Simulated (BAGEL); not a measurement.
**UHF/6-31G(d) (density fitting with cc-pvqz-jkfit, spherical functions) run of C2H6BFN (SMILES [CH2]N(C)BF)**

What is the vertical ionisation energy of C2H6BFN at UHF/6-31G* (density fitting with cc-pvqz-jkfit, spherical functions)? 

Program for the calculation: BAGEL 1.2.2.

1 further run of the same task is left out (set aside as unsound or not needed).

## 1. The system as given

C2H6BFN has 11 atoms, charge 0, and is taken as a doublet. As SMILES, `[CH2]N(C)BF`. The coordinates come from a PBE0-D4/def2-TZVP relaxation. This is one conformer, not always the lowest.

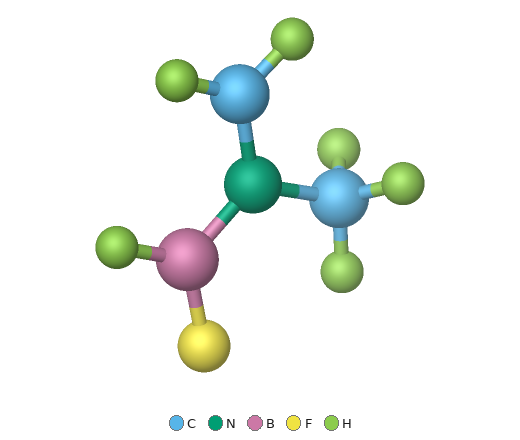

The structure, seen from a chosen angle (carbon blue, nitrogen teal, boron pink, fluorine yellow, hydrogen green).

## 2. The energy at UHF/6-31G(d) (density fitting with cc-pvqz-jkfit, spherical functions)

Contents of job.json:

```json
{ "bagel": [

{
  "title": "molecule",
  "basis": "6-31gs.json",
  "df_basis": "cc-pvqz-jkfit",
  "angstrom": true,
  "geometry": [
    { "atom": "C", "xyz": [    0.701600,   -0.104700,    1.290600 ] },
    { "atom": "N", "xyz": [    0.130900,   -0.117000,    0.039400 ] },
    { "atom": "C", "xyz": [   -0.917500,    0.860900,   -0.196900 ] },
    { "atom": "B", "xyz": [    0.535300,   -1.024300,   -0.960300 ] },
    { "atom": "F", "xyz": [   -0.055300,   -0.989500,   -2.159600 ] },
    { "atom": "H", "xyz": [    1.484100,   -0.813100,    1.510600 ] },
    { "atom": "H", "xyz": [    0.353500,    0.610300,    2.019600 ] },
    { "atom": "H", "xyz": [   -1.295100,    0.759800,   -1.211800 ] },
    { "atom": "H", "xyz": [   -1.742000,    0.710000,    0.505000 ] },
    { "atom": "H", "xyz": [   -0.528600,    1.873800,   -0.062400 ] },
    { "atom": "H", "xyz": [    1.398600,   -1.823200,   -0.753800 ] }
  ]
},
{
  "title": "uhf",
  "nopen": 1
},
{
  "title": "print",
  "file": "orbitals.molden",
  "orbitals": true
}

]}
```

The basis set 6-31G* is read from a file made from the Basis Set Exchange's data (not shown).

Started as:

```console
BAGEL_NUM_THREADS=1 BAGEL job.json > job.out
```

Output:

```text
* using 1 threads per process

  ===============================================================
  ===============================================================

  *** Geometry ***

  { "atom" : "C", "xyz" : [      1.325832,     -0.197854,      2.438881 ] },
  { "atom" : "N", "xyz" : [      0.247365,     -0.221098,      0.074455 ] },
  { "atom" : "C", "xyz" : [     -1.733824,      1.626865,     -0.372087 ] },
  { "atom" : "B", "xyz" : [      1.011570,     -1.935646,     -1.814704 ] },
  { "atom" : "F", "xyz" : [     -0.104502,     -1.869884,     -4.081053 ] },
  { "atom" : "H", "xyz" : [      2.804543,     -1.536536,      2.854620 ] },
  { "atom" : "H", "xyz" : [      0.668018,      1.153300,      3.816491 ] },
  { "atom" : "H", "xyz" : [     -2.447384,      1.435814,     -2.289970 ] },
  { "atom" : "H", "xyz" : [     -3.291903,      1.341706,      0.954312 ] },
  { "atom" : "H", "xyz" : [     -0.998909,      3.540969,     -0.117919 ] },
  { "atom" : "H", "xyz" : [      2.642971,     -3.445349,     -1.424476 ] },

  Number of auxiliary basis functions:      836

  Since a DF basis is specified, we compute 2- and 3-index integrals:
    o Being stored without compression. Storage requirement is 0.045 GB

  Number of basis functions:       82
  Number of electrons      :       39

    * METHOD: MOLECULE                             0.57

  *** Open-shell HF ***

  === Nuclear Repulsion ===
   166.4325230951

      * DIIS with orbital gradients will be used.

  === UHF iteration (6-31gs.json) ===
      0       -257.65315052          0.03777445           0.19
      1       -257.79864007          0.02012297           0.19
      2       -257.83014809          0.01156363           0.18
      3       -257.84453210          0.00107867           0.18
      4       -257.84519164          0.00035678           0.18
      5       -257.84531765          0.00018904           0.18
      6       -257.84537826          0.00006031           0.21
      7       -257.84538440          0.00002062           0.19
      8       -257.84538520          0.00000785           0.18
      9       -257.84538578          0.00000533           0.18
     10       -257.84538599          0.00000307           0.18
     11       -257.84538612          0.00000170           0.18
     12       -257.84538615          0.00000066           0.18
     13       -257.84538615          0.00000024           0.18
     14       -257.84538615          0.00000011           0.18
     15       -257.84538615          0.00000007           0.18
     16       -257.84538615          0.00000005           0.18
     17       -257.84538615          0.00000003           0.18
     18       -257.84538615          0.00000001           0.20
    * SCF iteration converged.

    * S^2 (UHF) is 0.7634

    * Permanent dipole moment:
           (    0.117990,    -0.401295,    -0.577050) a.u.

    * METHOD: UHF                                  3.71

    * METHOD: PRINT                                0.01

  ===============================================================
```

It took 4.8 s on 1 thread of Intel Xeon 6975P-C (Granite Rapids), shared host; peak memory 0.17 GiB.

## 3. The singlet cation, same level

Contents of hf.json:

```json
{ "bagel": [

{
  "title": "molecule",
  "basis": "6-31gs.json",
  "df_basis": "cc-pvqz-jkfit",
  "angstrom": true,
  "geometry": [
    { "atom": "C", "xyz": [    0.701600,   -0.104700,    1.290600 ] },
    { "atom": "N", "xyz": [    0.130900,   -0.117000,    0.039400 ] },
    { "atom": "C", "xyz": [   -0.917500,    0.860900,   -0.196900 ] },
    { "atom": "B", "xyz": [    0.535300,   -1.024300,   -0.960300 ] },
    { "atom": "F", "xyz": [   -0.055300,   -0.989500,   -2.159600 ] },
    { "atom": "H", "xyz": [    1.484100,   -0.813100,    1.510600 ] },
    { "atom": "H", "xyz": [    0.353500,    0.610300,    2.019600 ] },
    { "atom": "H", "xyz": [   -1.295100,    0.759800,   -1.211800 ] },
    { "atom": "H", "xyz": [   -1.742000,    0.710000,    0.505000 ] },
    { "atom": "H", "xyz": [   -0.528600,    1.873800,   -0.062400 ] },
    { "atom": "H", "xyz": [    1.398600,   -1.823200,   -0.753800 ] }
  ]
},
{
  "title": "hf",
  "charge": 1
},
{
  "title": "print",
  "file": "orbitals.molden",
  "orbitals": true
}

]}
```

The basis set 6-31G* is read from a file made from the Basis Set Exchange's data (not shown).

Started as:

```console
BAGEL_NUM_THREADS=1 BAGEL hf.json > hf.out
```

Output:

```text
* using 1 threads per process

  ===============================================================
  ===============================================================

  *** Geometry ***

  { "atom" : "C", "xyz" : [      1.325832,     -0.197854,      2.438881 ] },
  { "atom" : "N", "xyz" : [      0.247365,     -0.221098,      0.074455 ] },
  { "atom" : "C", "xyz" : [     -1.733824,      1.626865,     -0.372087 ] },
  { "atom" : "B", "xyz" : [      1.011570,     -1.935646,     -1.814704 ] },
  { "atom" : "F", "xyz" : [     -0.104502,     -1.869884,     -4.081053 ] },
  { "atom" : "H", "xyz" : [      2.804543,     -1.536536,      2.854620 ] },
  { "atom" : "H", "xyz" : [      0.668018,      1.153300,      3.816491 ] },
  { "atom" : "H", "xyz" : [     -2.447384,      1.435814,     -2.289970 ] },
  { "atom" : "H", "xyz" : [     -3.291903,      1.341706,      0.954312 ] },
  { "atom" : "H", "xyz" : [     -0.998909,      3.540969,     -0.117919 ] },
  { "atom" : "H", "xyz" : [      2.642971,     -3.445349,     -1.424476 ] },

  Number of auxiliary basis functions:      836

  Since a DF basis is specified, we compute 2- and 3-index integrals:
    o Being stored without compression. Storage requirement is 0.045 GB

  Number of basis functions:       82
  Number of electrons      :       39

    * METHOD: MOLECULE                             0.56

  *** RHF ***

  === Nuclear Repulsion ===
   166.4325230951

      * DIIS with orbital gradients will be used.

  === RHF iteration (6-31gs.json) ===
      0       -257.41536786          0.01923429           0.09
      1       -257.55253799          0.01118264           0.08
      2       -257.60405657          0.00200288           0.10
      3       -257.60625381          0.00031075           0.09
      4       -257.60629931          0.00013476           0.08
      5       -257.60630816          0.00002312           0.08
      6       -257.60630873          0.00001004           0.08
      7       -257.60630881          0.00000380           0.08
      8       -257.60630883          0.00000131           0.08
      9       -257.60630884          0.00000047           0.08
     10       -257.60630884          0.00000017           0.08
     11       -257.60630884          0.00000004           0.08
     12       -257.60630884          0.00000002           0.08
     13       -257.60630884          0.00000001           0.08
    * SCF iteration converged.

    * Permanent dipole moment:
           (   -0.566542,    -0.568945,    -2.392779) a.u.

    * METHOD: HF                                   1.36

    * METHOD: PRINT                                0.01

  ===============================================================
```

Wall time 2.2 s (1 thread of Intel Xeon 6975P-C (Granite Rapids), shared host); peak memory 0.17 GiB.

## 4. Summary of results

Level: UHF/6-31G* (density fitting with cc-pvqz-jkfit, spherical functions).

| quantity | value |
| --- | --- |
| doublet C2H6BFN: total energy | -257.84539 Eh |
| doublet C2H6BFN: dipole moment | 1.81 D |
| doublet C2H6BFN: ⟨S²⟩ | 0.763 |
| singlet cation: total energy | -257.60631 Eh |
| singlet cation: HOMO energy | -18.76 eV |
| singlet cation: LUMO energy | -5.03 eV |
| singlet cation: HOMO–LUMO gap | 13.73 eV |
| vertical ionisation energy (to the singlet cation) | 6.506 eV |

In words: Removing an electron at fixed nuclei costs 6.51 eV (150 kcal/mol). Only the singlet of the ionised species was computed; a triplet could lie lower.
